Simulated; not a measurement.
# K3Cl2: one candidate structure, part 3 of 3

Where does K3Cl2 go from the start given, anti-tetradymite type (R-3m, No. 166)?

DFT PBE, scalar-relativistic, plane waves, PAW. Earlier steps stand in the parts before.

## 4. Full relaxation

input.yaml

```yaml
crystal:
  lattice:
    - [2.2739859112, 1.3128863779, 11.3206789261]
    - [-2.2739859112, 1.3128863779, 11.3206789261]
    - [0.0, -2.6257727559, 11.3206789261]
  atoms:
    - { symbol: K, position: [0.0, 0.0, 0.0] }
    - { symbol: K, position: [0.2258353503, 0.2258353503, 0.2258353503] }
    - { symbol: K, position: [0.7741646497, 0.7741646497, 0.7741646497] }
    - { symbol: Cl, position: [0.3863638536, 0.3863638536, 0.3863638536] }
    - { symbol: Cl, position: [0.6136361464, 0.6136361464, 0.6136361464] }
basis:
  ecutwfc: 420
kpoints:
  mp_grid: { grid: [12, 12, 12] }
hamiltonian:
  xc: pbe
scf:
  occupations: { method: gaussian, width: 0.1 }
output:
  forces: true
  stress: true
  eigenvalues: true
relax:
  adjacent_minimum: "off"
  f_tol: 0.01
  max_steps: 80
  cell: { stress_tol: 0.05 }
```

Started as:

```
> dft run input.yaml --threads 1 --pin off --max-ram 2560MiB --backend cpu --events-out ev --progress --plain --runs-dir out
```

What it wrote:

```text
Warning: RAYON_NUM_THREADS=1 ignored (pool sized by the plan → 1); use --threads N
basis.fft_grid_basis auto: the FFT boxes are laid along the combinations [[1, 0, -1], [0, 1, -1], [0, 0, 1]] of the cell's own vectors, 4.548, 4.548 and 11.621 Å long. The dense box has 32×32×80 points. Along the cell's own vectors, as sized, it would have 80×80×80, 6.25 times as many. Of the 12 symmetry operations that the crystal satisfies within crystal.symmetry.tolerance (time reversal apart; of a slab, those that keep its plane) the dense box along the cell's own vectors carries 12, and the one as laid loses 8 of those. basis.fft_grid_basis: typed keeps the cell's own vectors: state it where this run's energies or levels are differenced outside the engine with another run's, or held beside a run that keeps those vectors.
Engine: dft, x86_64-unknown-linux-gnu
Pseudopotentials: kind: paw
Pseudopotential: K, paw, valence charge 9, recommended cutoff 420 eV (normal), K.paw
Pseudopotential: Cl, paw, valence charge 7, recommended cutoff 420 eV (normal), Cl.paw
Functional definition: PBE
  parameter kappa = 0.804
  parameter beta = 0.06672455060314922
  exchange = pbe_x(kappa = kappa, mu = beta*pi^2/3)
  correlation = pbe_c(beta = beta)
Crystal: 5 atoms, lattice volume = 202.786 Å³
Basis set: ecut = 420 eV, 3943 PW (Γ), FFT grids on a1−a3, a2−a3, a3, exchange–correlation on 64×64×160 points (8 copies of the dense FFT grid, shifted against one another)
Bands: 26, of which v1, the nominal top of the filled ones, is band 21 counted from 1 (20 counted from 0)
Symmetry: 12 space group operations
Space group: R-3m (ITA 166), of the structure as read, at distance tolerance 5.9e-5 Å
k-points: 189 of 1728
Non-local potential: K, projectors of the file, l = 0: 3, l = 1: 2, l = 2: 2
Non-local potential: Cl, projectors of the file, l = 0: 2, l = 1: 2, l = 2: 2
PAW form: soft (Blöchl's): semilocal exchange-correlation on the pseudo side does not see the compensation charge
PAW one-centre angular grid: K, 110 points (default); XC on 64 Gauss nodes
PAW one-centre angular grid: Cl, 110 points (default); XC on 64 Gauss nodes
Initial density: superposition of atomic densities (neutral atoms: chi_scale 0, normalization atom), corrected by the library's trained network
Initial wavefunctions: pseudopotential atomic-orbital guess
Functional: x = pbe(κ = 0.804, μ = 0.2195149727645171), c = pbe(β = 0.06672455060314922)
SCF iter   1: F=—  HF=-6780.052645 eV  |F-HF|=—  |Δ(HF+E_count)|=         —  Δρ=9.46e-4  dr2=1.06e-2  ethr=1.77e-3  ⟨swp⟩=8.1  Hψ=25526  notcnv=0
preconditioner: auto → LDOS  [insulator: Δε(μ)=0.113 eV  Ē_g=6.973 eV  σ=0.100 eV  W_gap=0.57  n_scr=36 (ndim 8)  ℏωp=9.4 eV  f_vac=0.046  D(μ)=1.34/eV (n_scr^D=2)  ε∞_Penn≈2.8  β→1.0]
SCF iter   2: F=—  HF=-6780.048215 eV  |F-HF|=—  |Δ(HF+E_count)|=   4.43e-3  Δρ=8.62e-4  dr2=1.81e-3  ethr=2.58e-5  ⟨swp⟩=2.0  Hψ=9404  notcnv=0  defer=6
SCF iter   3: F=—  HF=-6780.047996 eV  |F-HF|=—  |Δ(HF+E_count)|=   2.18e-4  Δρ=4.65e-4  dr2=5.43e-4  ethr=4.42e-6  ⟨swp⟩=2.0  Hψ=8594  notcnv=0  defer=6
SCF iter   4: F=—  HF=-6780.047896 eV  |F-HF|=—  |Δ(HF+E_count)|=   1.01e-4  Δρ=1.43e-4  dr2=8.17e-5  ethr=1.32e-6  ⟨swp⟩=2.0  Hψ=6881  notcnv=0  defer=6
SCF iter   5: F=—  HF=-6780.048008 eV  |F-HF|=—  |Δ(HF+E_count)|=   1.12e-4  Δρ=5.78e-5  dr2=1.49e-5  ethr=1.99e-7  ⟨swp⟩=3.0  Hψ=8270  notcnv=0  defer=6
SCF iter   6: F=—  HF=-6780.048006 eV  |F-HF|=—  |Δ(HF+E_count)|=   2.29e-6  Δρ=1.58e-5  dr2=1.20e-6  ethr=3.64e-8  ⟨swp⟩=2.0  Hψ=7663  notcnv=0  defer=6
SCF iter   7: F=-6780.048006 eV  HF=-6780.048006 eV  |F-HF|=5.27e-8  |Δ(HF+E_count)|=   1.11e-7  Δρ=4.63e-6  dr2=7.32e-8  ethr=2.44e-10  ⟨swp⟩=9.2  Hψ=25429  notcnv=0
SCF 1 converged in 7 iterations: F = -6780.048006 eV  dr2 = 7.32e-8
relax step   1: F+E_penalty+E_count = -6780.04800561 eV  Δ(F+E_penalty+E_count) = +0.000e0 eV  max|allowed force component| = 2.985e-2 eV/Å  Δτ_max = 0.0000 Å  P = +0.078 GPa  Ω = 202.786 Å³  (7 SCF iters, dr2 threshold 1.00e-7 eV, accepted)
Crystal: 5 atoms, lattice volume = 203.311 Å³
Basis set: ecut = 420 eV, 3951 PW (Γ), FFT grids on a1−a3, a2−a3, a3, exchange–correlation on 64×64×160 points (8 copies of the dense FFT grid, shifted against one another)
Initial density: handed on by an earlier stage of this run
Initial wavefunctions: those handed on with the density
iter 1 solved again at ethr=2.56e-6 eV; its pass at ethr=3.10e-3 eV (dr2=1.05e-3 eV) is discarded
SCF iter   1: F=—  HF=-6780.050788 eV  |F-HF|=—  |Δ(HF+E_count)|=         —  Δρ=6.14e-4  dr2=1.09e-3  ethr=2.56e-6  ⟨swp⟩=2.1  Hψ=28092  notcnv=0
preconditioner: auto → LDOS  [insulator: Δε(μ)=0.114 eV  Ē_g=7.047 eV  σ=0.100 eV  W_gap=0.57  n_scr=36 (ndim 8)  ℏωp=9.4 eV  f_vac=0.046  D(μ)=1.34/eV (n_scr^D=2)  ε∞_Penn≈2.8  β→1.0]
SCF iter   2: F=—  HF=-6780.051056 eV  |F-HF|=—  |Δ(HF+E_count)|=   2.69e-4  Δρ=6.43e-4  dr2=1.72e-3  ethr=2.56e-6  ⟨swp⟩=2.0  Hψ=8241  notcnv=0
SCF iter   3: F=—  HF=-6780.050485 eV  |F-HF|=—  |Δ(HF+E_count)|=   5.71e-4  Δρ=1.08e-4  dr2=3.34e-5  ethr=2.56e-6  ⟨swp⟩=2.3  Hψ=7183  notcnv=0
SCF iter   4: F=—  HF=-6780.050601 eV  |F-HF|=—  |Δ(HF+E_count)|=   1.16e-4  Δρ=2.56e-5  dr2=2.12e-6  ethr=8.13e-8  ⟨swp⟩=2.0  Hψ=7859  notcnv=0
SCF iter   5: F=-6780.050601 eV  HF=-6780.050601 eV  |F-HF|=5.13e-8  |Δ(HF+E_count)|=   4.26e-7  Δρ=4.26e-6  dr2=9.84e-8  ethr=4.79e-10  ⟨swp⟩=4.9  Hψ=24756  notcnv=0
SCF 2 converged in 5 iterations: F = -6780.050601 eV  dr2 = 9.84e-8
relax step   2: F+E_penalty+E_count = -6780.05060057 eV  Δ(F+E_penalty+E_count) = -2.595e-3 eV  max|allowed force component| = 4.577e-3 eV/Å  Δτ_max = 0.0140 Å  P = +0.028 GPa  Ω = 203.311 Å³  energy of the carried Pulay correction = -2.760e-6 eV  (5 SCF iters, dr2 threshold 1.96e-7 eV, accepted)
Crystal: 5 atoms, lattice volume = 204.491 Å³
Basis set: ecut = 420 eV, 3969 PW (Γ), FFT grids on a1−a3, a2−a3, a3, exchange–correlation on 64×64×160 points (8 copies of the dense FFT grid, shifted against one another)
iter 1 solved again at ethr=2.85e-6 eV; its pass at ethr=3.10e-3 eV (dr2=1.17e-3 eV) is discarded
SCF iter   1: F=—  HF=-6780.051779 eV  |F-HF|=—  |Δ(HF+E_count)|=         —  Δρ=6.19e-4  dr2=1.13e-3  ethr=2.85e-6  ⟨swp⟩=2.2  Hψ=30825  notcnv=0
preconditioner: auto → LDOS  [insulator: Δε(μ)=0.115 eV  Ē_g=7.058 eV  σ=0.100 eV  W_gap=0.58  n_scr=36 (ndim 8)  ℏωp=9.4 eV  f_vac=0.045  D(μ)=1.33/eV (n_scr^D=2)  ε∞_Penn≈2.8  β→1.0]
SCF iter   2: F=—  HF=-6780.051710 eV  |F-HF|=—  |Δ(HF+E_count)|=   6.92e-5  Δρ=6.05e-4  dr2=7.62e-4  ethr=2.76e-6  ⟨swp⟩=2.1  Hψ=8690  notcnv=0
SCF iter   3: F=—  HF=-6780.051423 eV  |F-HF|=—  |Δ(HF+E_count)|=   2.86e-4  Δρ=3.73e-5  dr2=4.24e-6  ethr=1.86e-6  ⟨swp⟩=2.1  Hψ=7637  notcnv=0
SCF iter   4: F=—  HF=-6780.051540 eV  |F-HF|=—  |Δ(HF+E_count)|=   1.17e-4  Δρ=9.77e-6  dr2=3.15e-7  ethr=1.03e-8  ⟨swp⟩=2.2  Hψ=8293  notcnv=0
SCF iter   5: F=—  HF=-6780.051540 eV  |F-HF|=—  |Δ(HF+E_count)|=   4.78e-8  Δρ=4.48e-6  dr2=8.72e-8  ethr=1.44e-10  ⟨swp⟩=7.1  Hψ=22706  notcnv=0
SCF iter   6: F=-6780.051540 eV  HF=-6780.051540 eV  |F-HF|=1.96e-9  |Δ(HF+E_count)|=   3.43e-9  Δρ=1.42e-6  dr2=8.92e-9  ethr=1.44e-10  ⟨swp⟩=4.7  Hψ=16967  notcnv=0
SCF 3 converged in 6 iterations: F = -6780.051540 eV  dr2 = 8.92e-9
relax step   3: F+E_penalty+E_count = -6780.05154018 eV  Δ(F+E_penalty+E_count) = -9.396e-4 eV  max|allowed force component| = 1.819e-2 eV/Å  Δτ_max = 0.0138 Å  P = -0.017 GPa  Ω = 204.491 Å³  energy of the carried Pulay correction = -8.946e-6 eV  (6 SCF iters, dr2 threshold 5.92e-8 eV, accepted)
Crystal: 5 atoms, lattice volume = 203.486 Å³
Basis set: ecut = 420 eV, 3957 PW (Γ), FFT grids on a1−a3, a2−a3, a3, exchange–correlation on 64×64×160 points (8 copies of the dense FFT grid, shifted against one another)
iter 1 solved again at ethr=7.52e-6 eV; its pass at ethr=3.10e-3 eV (dr2=3.08e-3 eV) is discarded
SCF iter   1: F=—  HF=-6780.052696 eV  |F-HF|=—  |Δ(HF+E_count)|=         —  Δρ=1.04e-3  dr2=3.28e-3  ethr=7.52e-6  ⟨swp⟩=2.9  Hψ=27348  notcnv=0
preconditioner: auto → LDOS  [insulator: Δε(μ)=0.115 eV  Ē_g=7.014 eV  σ=0.100 eV  W_gap=0.58  n_scr=36 (ndim 8)  ℏωp=9.4 eV  f_vac=0.045  D(μ)=1.33/eV (n_scr^D=2)  ε∞_Penn≈2.8  β→1.0]
SCF iter   2: F=—  HF=-6780.052563 eV  |F-HF|=—  |Δ(HF+E_count)|=   1.33e-4  Δρ=1.12e-3  dr2=2.70e-3  ethr=7.52e-6  ⟨swp⟩=2.0  Hψ=8811  notcnv=0
SCF iter   3: F=—  HF=-6780.051525 eV  |F-HF|=—  |Δ(HF+E_count)|=   1.04e-3  Δρ=6.43e-5  dr2=1.83e-5  ethr=6.58e-6  ⟨swp⟩=2.0  Hψ=7854  notcnv=0
SCF iter   4: F=—  HF=-6780.051643 eV  |F-HF|=—  |Δ(HF+E_count)|=   1.18e-4  Δρ=3.63e-5  dr2=8.15e-6  ethr=4.46e-8  ⟨swp⟩=2.0  Hψ=8242  notcnv=0
SCF iter   5: F=—  HF=-6780.051641 eV  |F-HF|=—  |Δ(HF+E_count)|=   1.26e-6  Δρ=1.15e-5  dr2=8.11e-7  ethr=1.99e-8  ⟨swp⟩=2.0  Hψ=6145  notcnv=0
SCF iter   6: F=—  HF=-6780.051642 eV  |F-HF|=—  |Δ(HF+E_count)|=   3.85e-7  Δρ=7.51e-6  dr2=1.60e-7  ethr=1.98e-9  ⟨swp⟩=3.0  Hψ=8209  notcnv=0
SCF iter   7: F=-6780.051642 eV  HF=-6780.051642 eV  |F-HF|=6.45e-9  |Δ(HF+E_count)|=   3.87e-8  Δρ=1.61e-6  dr2=3.86e-9  ethr=5.04e-11  ⟨swp⟩=3.8  Hψ=20741  notcnv=0
SCF 4 converged in 7 iterations: F = -6780.051642 eV  dr2 = 3.86e-9
relax step   4: F+E_penalty+E_count = -6780.05164171 eV  Δ(F+E_penalty+E_count) = -1.015e-4 eV  max|allowed force component| = 1.173e-2 eV/Å  Δτ_max = 0.0236 Å  P = -0.011 GPa  Ω = 203.486 Å³  energy of the carried Pulay correction = -3.683e-6 eV  (7 SCF iters, dr2 threshold 2.07e-8 eV, accepted)
Crystal: 5 atoms, lattice volume = 203.575 Å³
iter 1 solved again at ethr=1.30e-6 eV; its pass at ethr=3.10e-3 eV (dr2=5.32e-4 eV) is discarded
SCF iter   1: F=—  HF=-6780.051881 eV  |F-HF|=—  |Δ(HF+E_count)|=         —  Δρ=4.47e-4  dr2=5.58e-4  ethr=1.30e-6  ⟨swp⟩=2.2  Hψ=26925  notcnv=0
preconditioner: auto → LDOS  [insulator: Δε(μ)=0.115 eV  Ē_g=7.043 eV  σ=0.100 eV  W_gap=0.58  n_scr=36 (ndim 8)  ℏωp=9.4 eV  f_vac=0.045  D(μ)=1.33/eV (n_scr^D=2)  ε∞_Penn≈2.8  β→1.0]
SCF iter   2: F=—  HF=-6780.051919 eV  |F-HF|=—  |Δ(HF+E_count)|=   3.87e-5  Δρ=4.75e-4  dr2=6.32e-4  ethr=1.30e-6  ⟨swp⟩=2.0  Hψ=8812  notcnv=0
SCF iter   3: F=—  HF=-6780.051690 eV  |F-HF|=—  |Δ(HF+E_count)|=   2.30e-4  Δρ=4.46e-5  dr2=2.80e-6  ethr=1.30e-6  ⟨swp⟩=2.0  Hψ=7850  notcnv=0
SCF iter   4: F=—  HF=-6780.051804 eV  |F-HF|=—  |Δ(HF+E_count)|=   1.15e-4  Δρ=1.50e-5  dr2=1.02e-6  ethr=6.82e-9  ⟨swp⟩=2.0  Hψ=8245  notcnv=0
SCF iter   5: F=—  HF=-6780.051804 eV  |F-HF|=—  |Δ(HF+E_count)|=   7.04e-8  Δρ=6.20e-6  dr2=2.14e-7  ethr=2.48e-9  ⟨swp⟩=2.0  Hψ=6118  notcnv=0
SCF iter   6: F=—  HF=-6780.051804 eV  |F-HF|=—  |Δ(HF+E_count)|=   1.88e-8  Δρ=2.70e-6  dr2=3.04e-8  ethr=5.23e-10  ⟨swp⟩=2.3  Hψ=7743  notcnv=0
SCF iter   7: F=-6780.051804 eV  HF=-6780.051804 eV  |F-HF|=2.09e-10  |Δ(HF+E_count)|=   2.46e-9  Δρ=4.31e-7  dr2=7.57e-10  ethr=2.10e-11  ⟨swp⟩=4.2  Hψ=16128  notcnv=0
SCF 5 converged in 7 iterations: F = -6780.051804 eV  dr2 = 7.57e-10
relax step   5: F+E_penalty+E_count = -6780.05180441 eV  Δ(F+E_penalty+E_count) = -1.627e-4 eV  max|allowed force component| = 1.244e-3 eV/Å  Δτ_max = 0.0094 Å  P = +0.004 GPa  Ω = 203.575 Å³  energy of the carried Pulay correction = -4.148e-6 eV  (7 SCF iters, dr2 threshold 8.61e-9 eV, accepted)
Initial wavefunctions: pseudopotential atomic-orbital guess (no wavefunctions were taken with the density)
iter 1 solved again at ethr=1.08e-7 eV; its pass at ethr=3.10e-3 eV (dr2=4.41e-5 eV) is discarded
SCF iter   1: F=—  HF=-6780.051718 eV  |F-HF|=—  |Δ(HF+E_count)|=         —  Δρ=7.16e-6  dr2=7.18e-9  ethr=1.08e-7  ⟨swp⟩=3.4  Hψ=39617  notcnv=0
eigensolver tolerance schedule: the retry pair's looser diagonalisation over-reported the residual by 6144.83 of it (diagonalisation noise at 0.27 of the residual, at the tolerance the schedule requests for it); recorded, not acted on — ethr = c·dr2/N_el stays at c = 1.0e-1
preconditioner: auto → LDOS  [insulator: Δε(μ)=0.115 eV  Ē_g=7.040 eV  σ=0.100 eV  W_gap=0.58  n_scr=36 (ndim 8)  ℏωp=9.4 eV  f_vac=0.045  D(μ)=1.33/eV (n_scr^D=2)  ε∞_Penn≈2.8  β→1.0]
SCF iter   2: F=—  HF=-6780.051811 eV  |F-HF|=—  |Δ(HF+E_count)|=   9.33e-5  Δρ=9.01e-7  dr2=1.20e-9  ethr=1.75e-11  ⟨swp⟩=2.5  Hψ=9254  notcnv=0
SCF iter   3: F=—  HF=-6780.051811 eV  |F-HF|=—  |Δ(HF+E_count)|=  3.14e-10  Δρ=3.55e-7  dr2=2.66e-10  ethr=2.93e-12  ⟨swp⟩=2.0  Hψ=8801  notcnv=0
SCF iter   4: F=-6780.051811 eV  HF=-6780.051811 eV  |F-HF|=3.00e-11  |Δ(HF+E_count)|=  8.28e-11  Δρ=9.62e-8  dr2=2.19e-11  ethr=1.00e-12  ⟨swp⟩=5.3  Hψ=23058  notcnv=0
SCF 6 converged in 4 iterations: F = -6780.051811 eV  dr2 = 2.19e-11
relax step   6: F+E_penalty+E_count = -6780.05181149 eV  Δ(F+E_penalty+E_count) = -7.076e-6 eV  max|allowed force component| = 1.237e-3 eV/Å  Δτ_max = 0.0000 Å  P = +0.004 GPa  Ω = 203.575 Å³  stress off target by 5.43e-3 GPa  SCF on the basis re-selected at this cell (its energy is not comparable with the rows above)  (4 SCF iters)
basis re-selected at this cell: Δ(F+E_penalty+E_count) = -7.076e-6 eV, ΔP = +0.000 GPa vs the last step (what re-selecting the basis moved, of the pressure what is left beyond the Pulay correction that the steps carried, after the strain that the cell walked since its last selection, with what the two solves' SCF thresholds leave and, on support functions, any second-order correction that the steps lacked; it is no measure of the basis error at this ecutwfc). This SCF's stress stands 5.43e-3 GPa from its target on what of the cell is left free (relax.cell.stress_tol is 5.00e-2 GPa) and its largest allowed force component is 1.24e-3 eV/Å (relax.f_tol is 1.00e-2 eV/Å): within both
SCF converged after 4 iterations
Free energy (F): -6780.051811 eV
Harris-Foulkes:  -6780.051811 eV  (|F-HF|=3.00e-11)
Internal energy: -6780.045171 eV  (E = F + TS)
E sigma→0 (E₀):  -6780.048491 eV
Entropy (-TS):   -0.006640 eV (-1.328 meV/atom)
Fermi energy:    4.002517 eV
--- Per-component energies (eV) ---
  E_band       = -435.249167
  E_kinetic    = 1083.714987
  E_local      = -2905.759972  (includes V_loc(G=0)·N_el)
  E_nonlocal   = 94.896966
  E_hartree    = 1055.467317
  E_xc         = -619.874037
  E_vxc        = -738.761207  (∫ρ·V_xc dr)
  E_paw        = -3664.071627  (= ΣΔE_a)
  E_vpaw       = -80.274844  (= ΣTr[D̂ρ^β])
  E_aug_tail   = 0.000168  (compensation charges beyond the density's cutoff)
  E_ewald      = -1824.418973
  E_smearing   = -0.006640  (= −TS)
  E_closure    = -0.000000  (closes the sum)
  Σ components = -6780.051811   (vs F -6780.051811, Δ=0.00e0)
--- Forces (eV/Å), atoms counted from 1 ---
  atom   1  K     -0.00000000     0.00000000     0.00000000
  atom   2  K      0.00000000    -0.00000000     0.00123675
  atom   3  K      0.00000000     0.00000000    -0.00123675
  atom   4  Cl    -0.00000000    -0.00000000     0.00095039
  atom   5  Cl     0.00000000     0.00000000    -0.00095039
  max |Σ_I F_I| component: 3.28e-32 eV/Å
--- Stress (GPa, compression-positive) ---
        0.005432       0.000000       0.000000
        0.000000       0.005432       0.000000
        0.000000       0.000000       0.000485
  P = ⅓ Tr σ = 0.0038 GPa (0.038 kbar)
--- Band table (eV; the first three rows and the last of 189) ---
  k-point 0: bands = ["-28.1236", "-28.1223", "-27.8918", "-12.8133", "-12.7332", "-11.5916", "-11.5916", "-11.5889", "-11.5889", "-11.5252", "-11.5231", "-11.3603", "-11.3603", "-11.2240", "-1.4069", "-0.9255", "-0.8296", "-0.8296", "-0.6864", "-0.6864", "2.6644", "4.8715", "5.3073", "6.8019", "7.5635", "7.6731"]
  k-point 1: bands = ["-28.1233", "-28.1220", "-27.8915", "-12.8052", "-12.7366", "-11.5969", "-11.5956", "-11.5931", "-11.5902", "-11.5274", "-11.5225", "-11.3618", "-11.3522", "-11.2326", "-1.3852", "-0.9623", "-0.8335", "-0.8219", "-0.7445", "-0.6973", "2.7478", "4.9311", "5.4153", "6.8225", "7.4172", "7.6974"]
  k-point 2: bands = ["-28.1223", "-28.1212", "-27.8905", "-12.7839", "-12.7445", "-11.6124", "-11.6057", "-11.5971", "-11.5938", "-11.5355", "-11.5231", "-11.3660", "-11.3341", "-11.2549", "-1.3292", "-1.0396", "-0.8881", "-0.8442", "-0.8233", "-0.7267", "2.9798", "5.1110", "5.7080", "6.8384", "7.0770", "7.7585"]
  k-point 188: bands = ["-28.1236", "-28.1224", "-27.8918", "-12.8141", "-12.7322", "-11.5916", "-11.5916", "-11.5889", "-11.5889", "-11.5500", "-11.4967", "-11.3603", "-11.3603", "-11.2258", "-1.3937", "-0.9468", "-0.8294", "-0.8294", "-0.6867", "-0.6867", "2.7877", "4.2668", "6.3139", "6.4077", "7.5211", "7.5795"]
--- Relaxed structure (5 steps of the walk, 5 accepted, 1 SCFs on fresh bases) ---
  F+E_penalty+E_count = -6780.05181149 eV   max|allowed force component| = 1.237e-3 eV/Å   (the final SCF, on the basis selected at the relaxed cell)
  cell:  # Å, volume = 203.5748 Å³
    - [2.258689048369466, 1.3040547300748122, 11.51915096298376]
    - [-2.258689048369466, 1.3040547300748122, 11.51915096298376]
    - [-2.5474115531150302e-33, -2.608109460200501, 11.519150962978001]
  atoms:
    - { symbol: K, position: [-5.235526875207272e-20, -5.2355268752072685e-20, -5.235526875035473e-20] }
    - { symbol: K, position: [0.22559791031317802, 0.22559791031317802, 0.22559791031317802] }
    - { symbol: K, position: [0.7744020896868219, 0.7744020896868219, 0.774402089686822] }
    - { symbol: Cl, position: [0.3868331297220654, 0.3868331297220654, 0.3868331297220654] }
    - { symbol: Cl, position: [0.6131668702779346, 0.6131668702779346, 0.6131668702779346] }
```

It took 4.8 min on 1 thread of Intel Xeon Platinum 8259CL at 2.50GHz (Skylake/Cascade Lake), shared host; peak memory 1 GiB.

The steps of the relaxation:

| step | E - E(step 1) (eV/cell) | largest force component (eV/Å) | pressure (GPa) | volume (Å³) |
| --- | --- | --- | --- | --- |
| 1 | 0.0000 | 0.0298 | 0.08 | 202.79 |
| 2 | -0.0026 | 0.0046 | 0.03 | 203.31 |
| 3 | -0.0035 | 0.0182 | -0.02 | 204.49 |
| 4 | -0.0036 | 0.0117 | -0.01 | 203.49 |
| 5 | -0.0038 | 0.0012 | 0.00 | 203.57 |
| 6 | -0.0038 | 0.0012 | 0.00 | 203.57 |

Step 1 is the start. Step 6 repeats the geometry before it on a plane-wave basis chosen anew for that cell, so its energy need not be comparable with the rows above.

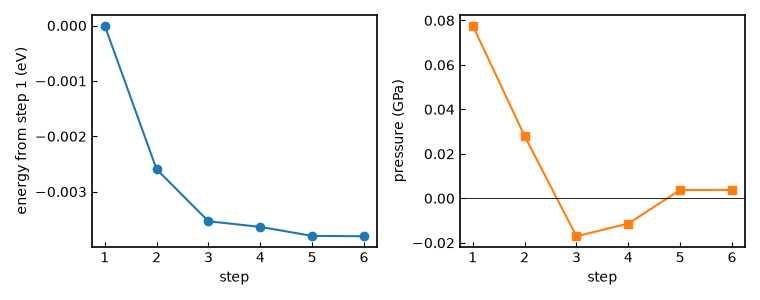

Energy and pressure along the relaxation.

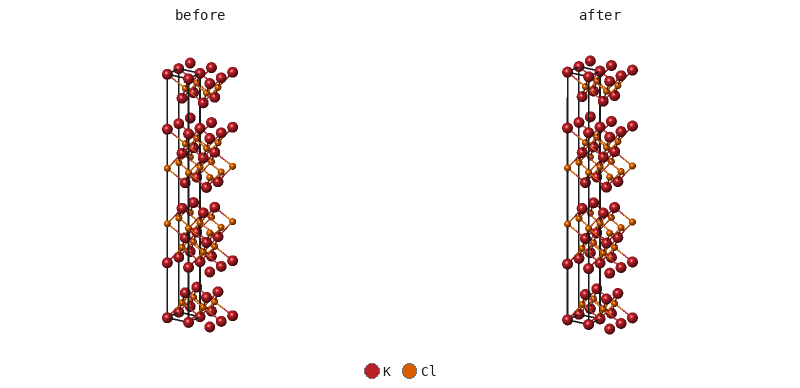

The structure before (left) and after (right) the relaxation, drawn at the same scale.

Lengths and angles in the start's conventional setting:

|  | before | after | change |
| --- | --- | --- | --- |
| a (Å) | 4.548 | 4.517 | -0.7 % |
| b (Å) | 4.548 | 4.517 | -0.7 % |
| c (Å) | 33.962 | 34.557 | +1.8 % |
| volume (Å³/atom) | 40.56 | 40.71 | +0.4 % |
| shortest distance (Å) | 3.184 | 3.197 | +0.4 % |
| space group (0.01 Å) | R-3m | R-3m | same |

The run keeps the 12 symmetry operations of the start, so it could not have lowered the symmetry.

## 5. Results

This closing draws on all 3 parts. Changes of volume or cell count from the first structure of part 1.

Formation energies count from the elements, computed with the same settings in runs not shown here.

| quantity | value |
| --- | --- |
| cell (conventional) | a = 4.517 Å, b = 4.517 Å, c = 34.557 Å, α = 90.00°, β = 90.00°, γ = 120.00° |
| space group | R-3m (No. 166) |
| volume | 40.71 Å³/atom |
| gap on the mesh | none (metal) |
| formation energy from the elements | -1.562 eV/atom |

In words: The space group stayed R-3m, and from the first guess the volume went from 32.81 to 40.71 Å³/atom. With -1.56 eV/atom it lies under the elements, which doesn't yet make it stable against other compounds of them. Spin polarisation is off in the runs that give these values; a magnetic solution could lie lower.
